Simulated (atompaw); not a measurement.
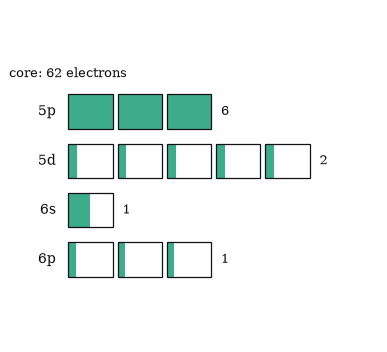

Fig. 1: The valence shells of the reference configuration: a box for each of the 2l + 1 orbitals, shaded by the share of the shell that is filled, with the electron count at the right.

# Run report: Hf, pseudopotential generation

System: hafnium (Hf, Z = 72), core [Kr] 4d10 4f14 5s2, reference valence 5p6 5d2 6s1 6p1, valence charge 10.
Method: PAW (atompaw) potential, LDA (PW92), scalar-relativistic, made with atompaw 4.2.0.5.

## Input
```
Hf 72
LDA-PW scalarrelativistic loggrid 2001 logderivrange -5 5 251
6 6 5 4 0 0
6 0 1
6 1 1
5 2 2
0 0 0
c
c
c
c
c
v
c
c
c
v
v
c
c
v
c
2
3.00 2.70 2.75 1.60
y
0.55
n
n
y
0.1
n
custom polynom vanderbiltortho besselshape
bessel
3.00
3.00
1.80
3.00
3.00
3.00
```

The lines that ask for output files, and the closing END, are left off the end of the input.

Hardware: 1 CPU thread, shared host.

Run as:
```bash
atompaw < Hf.input > Hf.log
```

## Output
```
 Completed calculations for Hf (AE)

 Exchange-correlation type: LDA, Perdew-Wang correlation

 Radial integration grid is logarithmic
 r0 =   9.4764859E-05 h =   6.8230699E-03   n =      2001 rmax =   8.0000000E+01

 Scalar relativistic calculation

 AEatom converged in  34 iterations
   nz     =  72.00
   delta  =       5.022216970205E-16

 All Electron Orbital energies:
  n  l      occupancy      energy
  1  0      2.0000000E+00 -4.7945881E+03
  2  0      2.0000000E+00 -8.2013911E+02
  3  0      2.0000000E+00 -1.8691417E+02
  4  0      2.0000000E+00 -3.7694527E+01
  5  0      2.0000000E+00 -5.0465502E+00
  6  0      1.0000000E+00 -4.5510439E-01
  2  1      6.0000000E+00 -7.2041635E+02
  3  1      6.0000000E+00 -1.5712758E+02
  4  1      6.0000000E+00 -2.7917926E+01
  5  1      6.0000000E+00 -2.7336425E+00
  6  1      1.0000000E+00 -1.5845240E-01
  3  2      1.0000000E+01 -1.2181302E+02
  4  2      1.0000000E+01 -1.5284243E+01
  5  2      2.0000000E+00 -3.0054642E-01
  4  3      1.4000000E+01 -1.3611619E+00

 Total energy
   Total                    :   -30138.11361723715891

 ---
 Completed calculations for Hf (SC)

 Exchange-correlation type: LDA, Perdew-Wang correlation

 Radial integration grid is logarithmic
 r0 =   9.4764859E-05 h =   6.8230699E-03   n =      2001 rmax =   8.0000000E+01

 Scalar relativistic calculation

 SCatom converged in   3 iterations
   nz     =  72.00
   delta  =       6.143141398787E-17

 Valence Electron Orbital energies:
  n  l      occupancy      energy
   6  0      1.0000000E+00 -4.5510439E-01
   5  1      6.0000000E+00 -2.7336425E+00
   6  1      1.0000000E+00 -1.5845240E-01
   5  2      2.0000000E+00 -3.0054642E-01

 Total energy
   Total                    :   -30138.11361723658410
   Valence                  :     -645.62818371946651

 PAW parameters:
       lmax =            2
         rc =    3.0044654809515108
        irc =         1520
   rc_shape =    2.7121731898223103
    rc_vloc =    2.7682632724426979
    rc_core =    1.6037581227859614
   Vloc: truncated form - Vps(r)=A.sin(qr)/r for r<rc
   Projector type: polynomial pseudization + Vanderbilt ortho.
   Bessel compensation charge shape zeroed at   2.7122E+00

 Number of basis functions     6
 No.   n  nodes  l      Energy         Cp coeff         Occ
  1    6    5    0   -0.4551044E+00  0.2141464E+04  0.1000000E+01
  2  999    6    0    0.5500000E+00  0.5862067E+02  0.0000000E+00
  3    5    3    1   -0.2733642E+01 -0.2911390E+00  0.6000000E+01
  4    6    4    1   -0.1584524E+00  0.2347514E+02  0.1000000E+01
  5    5    2    2   -0.3005464E+00  0.6637742E+03  0.2000000E+01
  6  999    3    2    0.1000000E+00  0.2217799E+01  0.0000000E+00

 Eigenvalues of overlap operator (in the basis of projectors):
    1        1.53405750E-02
    2        8.04811405E-02
    3        5.57306928E-01
    4        2.82734085E+01
    5        1.67090270E+02
    6        2.75474057E+02

 Orbital leakage outside PAW augmentation regions
   orb  is_core?  %out_of_sphere
   1 0    T           0.00
   2 0    T           0.00
   3 0    T           0.00
   4 0    T           0.00
   5 0    T           0.05
   6 0    F          56.91
   2 1    T           0.00
   3 1    T          -0.00
   4 1    T           0.00
   5 1    F           0.51
   6 1    F          86.12
   3 2    T           0.00
   4 2    T           0.00
   5 2    F          23.68
   4 3    T           0.06

 Summary of PAW energies
   Total valence energy     :   -645.62818388505252
   Smooth energy            :     24.07373268016577
   One center               :   -669.70191656521831
   Smooth kinetic           :     23.38515738337855
   Vloc energy              :     12.49101571615977
   Smooth exch-corr         :    -15.06939133230251
   One-center xc            :   -581.95579039188226
```

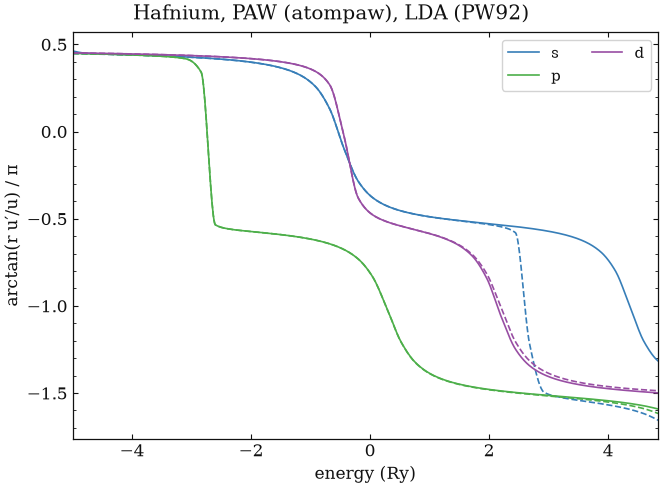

Fig. 2: Unwrapped phase arctan(r u′/u) in units of π against energy, all-electron (solid) and pseudo (dashed); the pseudo phase is matched to the all-electron one at the reference energy. Here u = r R(r). A near-vertical step is a level narrower than the spacing of the points behind the curves.

- Ghost states: Going away from the reference energies, the phases part by more than π/2 in: s at about 2.6 Ry (above its reference energy, pseudo phase lower). Such a step is either a state that only one of the two atoms has or an ordinary level shifted in energy. The separate test gives: no ghost state below the valence levels in the s, p, d, f channels.
- Range over which the phases agree within 0.05 rad: s: up to about 2.3 Ry; p: up to about 4.6 Ry; d: up to about 1.8 Ry.

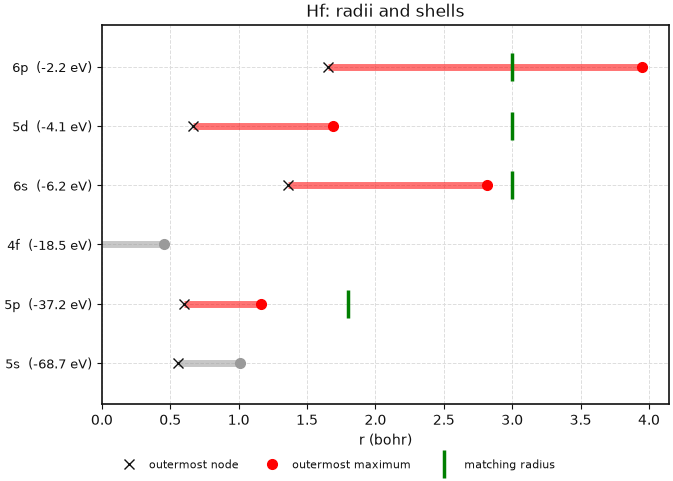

Fig. 3: Outer shells of the all-electron reference atom: each bar runs from the outermost node (or the nucleus) to the outermost maximum of u(r); the tick is the radius chosen for the pseudo-wave. Shells without a tick have no pseudo-wave of their own. Levels, nodes and maxima are from ld1.x, scalar-relativistic.

- Radii against the shells: 5p: 1.80 bohr, outside the maximum; 6s: 3.00 bohr, outside the maximum; 5d: 3.00 bohr, outside the maximum; 6p: 3.00 bohr, between node and maximum.

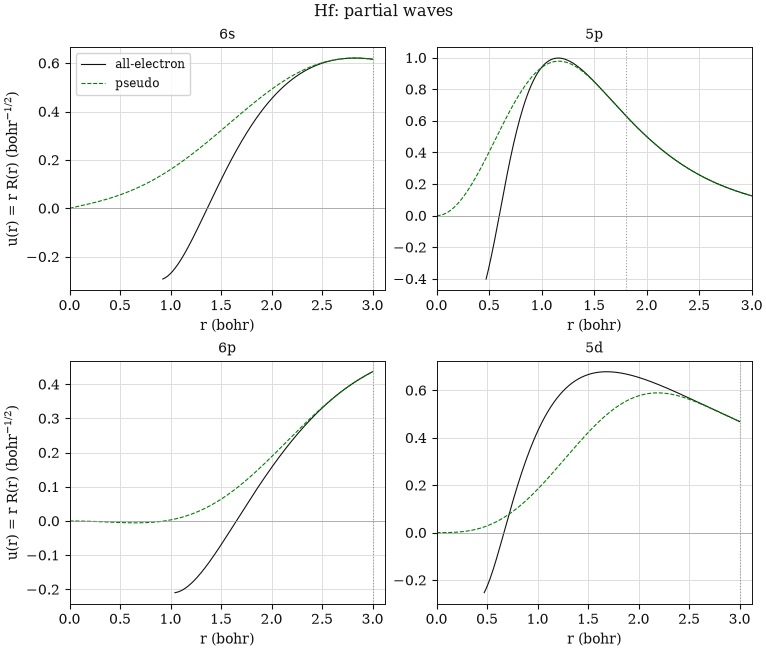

Fig. 4: Pseudo-waves (dashed) against the all-electron radial functions (solid). Dotted lines mark the matching radii. The innermost oscillations of some all-electron curves aren't drawn. Pseudo-waves: 6s has no node; 5p has no node; 6p has a shallow node near 0.9 bohr; 5d has no node.

## Results in brief

- outcome: generated
- cutoffs needed: 25 Ry and 40 Ry (the cutoffs, on a coarse ladder, from which the occupation-weighted sum of valence levels, in a spherical-Bessel basis at the reference potential, stays within 10 and 1 mRy of its value at 400 Ry); ghost states and empty shells don't enter this sum
- ghost test: no ghost state below the valence levels in the s, p, d, f channels (spherical-Bessel basis up to 400 Ry, 20 bohr box)
- lowest eigenvalue of the overlap operator S in a Bessel basis (separate test): 0.33 (s channel)
- overlap eigenvalues printed by atompaw (projector basis): 0.0153, 0.0805, 0.557, 28.3, 167, 275
- share of each valence orbital outside the PAW sphere: 6s 57 %, 5p 1 %, 6p 86 %, 5d 24 %
- range over which the phases arctan(r u′/u) at the test radius agree within 0.05 rad (a looser test near the poles than one of phase shifts): s: up to about 2.3 Ry; p: up to about 4.6 Ry; d: up to about 1.8 Ry
- valence energy, all-electron and PAW: −645.6282 and −645.6282 Ry
- wall time: 9.8 s
